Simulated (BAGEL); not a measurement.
**[C2H5Si2]− (SMILES [SiH2-]C#C[SiH3]) at HF/STO-3G (density fitting with qzvpp-jkfit)**

Aim: the vertical singlet–triplet gap of [C2H5Si2]− at HF/STO-3G (density fitting with qzvpp-jkfit), from 2 runs. 

The calculation is run with BAGEL 1.2.2.

**1. The molecule**

The species is [C2H5Si2]− (9 atoms), meant as a singlet with charge -1. As SMILES, `[SiH2-]C#C[SiH3]`. Geometry: relaxed at GFN2-xTB.

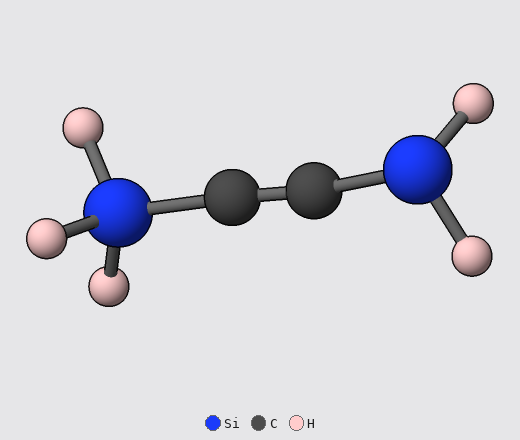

Viewed from a chosen angle; silicon blue, carbon dark grey, hydrogen pink.

**2. A single-point energy at HF/STO-3G (density fitting with qzvpp-jkfit)**

hf.json reads:

```json
{ "bagel" : [

{
  "title" : "molecule",
  "basis" : "sto-3g",
  "df_basis" : "qzvpp-jkfit",
  "angstrom" : "true",
  "geometry" : [
    { "atom" : "Si", "xyz" : [   -0.026020,    2.456620,   -1.266290 ] },
    { "atom" : "C", "xyz" : [   -0.154570,    0.848280,   -0.434420 ] },
    { "atom" : "C", "xyz" : [    0.144260,   -0.210860,    0.121250 ] },
    { "atom" : "Si", "xyz" : [    0.362080,   -1.804040,    0.934380 ] },
    { "atom" : "H", "xyz" : [   -0.789330,    2.324150,   -2.533730 ] },
    { "atom" : "H", "xyz" : [   -0.838990,    3.406310,   -0.463860 ] },
    { "atom" : "H", "xyz" : [   -0.703870,   -2.814380,    0.648480 ] },
    { "atom" : "H", "xyz" : [    1.617820,   -2.533610,    0.579730 ] },
    { "atom" : "H", "xyz" : [    0.388620,   -1.672480,    2.414470 ] }
  ]
},
{ "title" : "hf", "charge" : -1 },
{ "title" : "print", "file" : "orbitals.molden", "orbitals" : "true" }

]}
```

Launch:

```bash
$ BAGEL_NUM_THREADS=1 BAGEL hf.json > hf.out
```

Log:

```text
* using 1 threads per process

  ===============================================================
  ===============================================================

  *** Geometry ***

  { "atom" : "Si", "xyz" : [     -0.049171,      4.642339,     -2.392941 ] },
  { "atom" : "C", "xyz" : [     -0.292095,      1.603017,     -0.820935 ] },
  { "atom" : "C", "xyz" : [      0.272612,     -0.398468,      0.229129 ] },
  { "atom" : "Si", "xyz" : [      0.684232,     -3.409142,      1.765722 ] },
  { "atom" : "H", "xyz" : [     -1.491618,      4.392007,     -4.788056 ] },
  { "atom" : "H", "xyz" : [     -1.585461,      6.436993,     -0.876568 ] },
  { "atom" : "H", "xyz" : [     -1.330122,     -5.318407,      1.225450 ] },
  { "atom" : "H", "xyz" : [      3.057237,     -4.787829,      1.095531 ] },
  { "atom" : "H", "xyz" : [      0.734385,     -3.160529,      4.562687 ] },

  Number of auxiliary basis functions:      496

  Since a DF basis is specified, we compute 2- and 3-index integrals:
    o Being stored without compression. Storage requirement is 0.004 GB

  Number of basis functions:       33
  Number of electrons      :       45

    * METHOD: MOLECULE                             0.18

  *** RHF ***

  === Nuclear Repulsion ===
   158.5043060765

      * DIIS with orbital gradients will be used.

  === RHF iteration (sto-3g) ===
      0       -648.61933098          0.00857033           0.03
      1       -648.65691870          0.00370764           0.03
      2       -648.66086978          0.00216245           0.03
      3       -648.66223389          0.00030242           0.03
      4       -648.66230745          0.00008817           0.03
      5       -648.66231353          0.00003861           0.03
      6       -648.66231506          0.00001815           0.03
      7       -648.66231549          0.00000412           0.03
      8       -648.66231551          0.00000125           0.03
      9       -648.66231551          0.00000062           0.03
     10       -648.66231551          0.00000016           0.03
     11       -648.66231551          0.00000004           0.03
     12       -648.66231551          0.00000001           0.03
     13       -648.66231551          0.00000001           0.03
    * SCF iteration converged.

    * Permanent dipole moment:
           (   -0.112689,     2.425367,    -1.251097) a.u.

    * METHOD: HF                                   0.46

    * METHOD: PRINT                                0.00

  ===============================================================
```

It took 0.83 s on 1 thread of Arm Neoverse V2, shared host.

**3. The triplet at the same level**

hf.json, as its differences from that of step 2:

```diff
@@ -6,3 +6,3 @@
   "df_basis" : "qzvpp-jkfit",
-  "angstrom" : "true",
+  "angstrom" : true,
   "geometry" : [
@@ -19,4 +19,4 @@
 },
-{ "title" : "hf", "charge" : -1 },
-{ "title" : "print", "file" : "orbitals.molden", "orbitals" : "true" }
+{ "title" : "uhf", "charge" : -1, "nopen" : 2 },
+{ "title" : "print", "file" : "orbitals.molden", "orbitals" : true }
```

Launch:

```bash
$ BAGEL_NUM_THREADS=1 BAGEL hf.json > hf.out
```

Log:

```text
* using 1 threads per process

  ===============================================================
  ===============================================================

  *** Geometry ***

  { "atom" : "Si", "xyz" : [     -0.049171,      4.642339,     -2.392941 ] },
  { "atom" : "C", "xyz" : [     -0.292095,      1.603017,     -0.820935 ] },
  { "atom" : "C", "xyz" : [      0.272612,     -0.398468,      0.229129 ] },
  { "atom" : "Si", "xyz" : [      0.684232,     -3.409142,      1.765722 ] },
  { "atom" : "H", "xyz" : [     -1.491618,      4.392007,     -4.788056 ] },
  { "atom" : "H", "xyz" : [     -1.585461,      6.436993,     -0.876568 ] },
  { "atom" : "H", "xyz" : [     -1.330122,     -5.318407,      1.225450 ] },
  { "atom" : "H", "xyz" : [      3.057237,     -4.787829,      1.095531 ] },
  { "atom" : "H", "xyz" : [      0.734385,     -3.160529,      4.562687 ] },

  Number of auxiliary basis functions:      496

  Since a DF basis is specified, we compute 2- and 3-index integrals:
    o Being stored without compression. Storage requirement is 0.004 GB

  Number of basis functions:       33
  Number of electrons      :       45

    * METHOD: MOLECULE                             0.18

  *** Open-shell HF ***

  === Nuclear Repulsion ===
   158.5043060765

      * DIIS with orbital gradients will be used.

  === UHF iteration (sto-3g) ===
      0       -648.39907279          0.02458632           0.05
      1       -648.48038570          0.00920560           0.05
      2       -648.49562677          0.00386725           0.05
      3       -648.49820430          0.00097142           0.06
      4       -648.49944307          0.00034742           0.06
      5       -648.49986561          0.00026693           0.06
      6       -648.50021937          0.00023284           0.05
      7       -648.50042302          0.00022628           0.06
      8       -648.50134088          0.00016775           0.05
      9       -648.50163757          0.00009086           0.05
     10       -648.50160754          0.00006521           0.05
     11       -648.50163844          0.00004393           0.05
     12       -648.50164296          0.00002427           0.05
     13       -648.50164580          0.00001684           0.05
     14       -648.50164641          0.00001534           0.05
     15       -648.50164713          0.00001473           0.05
     16       -648.50164758          0.00001451           0.05
     17       -648.50164875          0.00001406           0.05
     18       -648.50165154          0.00001307           0.05
     19       -648.50165674          0.00001152           0.05
     20       -648.50165992          0.00001040           0.05
     21       -648.50166293          0.00000928           0.05
     22       -648.50166589          0.00000658           0.05
     23       -648.50166723          0.00000538           0.05
     24       -648.50166766          0.00000355           0.05
     25       -648.50166792          0.00000244           0.05
     26       -648.50166799          0.00000186           0.06
     27       -648.50166803          0.00000169           0.05
     28       -648.50166805          0.00000143           0.05
     29       -648.50166815          0.00000098           0.05
     30       -648.50166821          0.00000046           0.05
     31       -648.50166822          0.00000026           0.05
     32       -648.50166822          0.00000018           0.05
     33       -648.50166822          0.00000013           0.05
     34       -648.50166822          0.00000007           0.05
     35       -648.50166822          0.00000004           0.05
     36       -648.50166822          0.00000003           0.05
     37       -648.50166822          0.00000002           0.05
     38       -648.50166822          0.00000002           0.05
     39       -648.50166822          0.00000002           0.05
     40       -648.50166822          0.00000002           0.05
     41       -648.50166822          0.00000001           0.05
     42       -648.50166822          0.00000001           0.05
     43       -648.50166822          0.00000001           0.05
     44       -648.50166822          0.00000001           0.05
     45       -648.50166822          0.00000001           0.05
    * SCF iteration converged.

    * S^2 (UHF) is 2.1371

    * Permanent dipole moment:
           (   -0.606972,    -0.054671,     0.026200) a.u.

    * METHOD: UHF                                  2.53

    * METHOD: PRINT                                0.00

  ===============================================================
```

It took 2.9 s on 1 thread of Arm Neoverse V2, shared host.

**4. Outcome**

At HF/STO-3G (density fitting with qzvpp-jkfit):

| quantity | value |
| --- | --- |
| singlet: total energy | -648.66232 Eh |
| singlet: HOMO energy | 3.09 eV |
| singlet: LUMO energy | 15.23 eV |
| singlet: HOMO–LUMO gap (to an unbound level, set by the basis) | 12.14 eV |
| triplet: total energy | -648.50167 Eh |
| triplet: ⟨S²⟩ | 2.137 |
| vertical energy of the triplet above the singlet | 4.371 eV |

In words: At this shape the triplet lies 4.37 eV (101 kcal/mol) above the singlet. For an anion a state so high probably lies above electron detachment. In a minimal basis such a difference can be off by several eV, whatever the method. The HOMO (singlet) lies at positive energy, 3.09 eV: the electron is unbound at this level or held by a compact basis; values depend on the basis. ⟨S²⟩ (triplet) is 2.14 where a pure triplet has 2.00: the reference is spin-contaminated.
